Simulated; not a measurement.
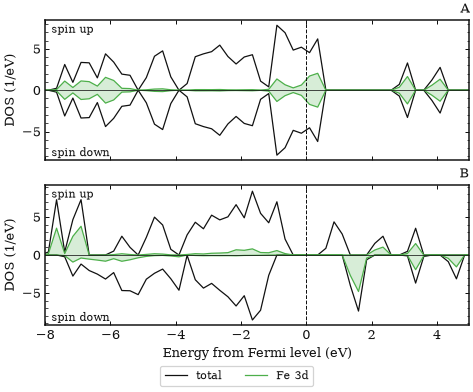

Spin-resolved densities of states of NaFeF₈, space group P1, 10 atoms in the cell, a cell with substituted atoms, in two magnetic states on the same cell (spin down negative; each from its own Fermi level; a run without spin polarisation is drawn as two equal halves). DFT with r2SCAN, PAW plane waves, spin-polarised, 4×5×4 k mesh, 500 eV cutoff, Fermi-Dirac smearing of 0.013 eV.

### Which panel is which state: non-magnetic and ferrimagnetic?

A is non-magnetic (metal); B is ferrimagnetic (net moment 1.0 μB, local moments 5.0 μB in all, gap 1.07 eV). Unequal spin channels mark a net moment; equal ones mean that moments cancel or are absent.

### Which of these states is lowest in energy?

The ferrimagnetic one; the non-magnetic state lies 227 meV an atom higher. Other orders weren't compared here.

The structure was built from a prototype or by substitution, so it need not be a known phase.

Time and hardware: of two timed runs behind this (inputs of 10 atoms), the shorter took 68 s of wall time and the longer 2.1 min, on 2 threads (processor not recorded). The program was a development build.
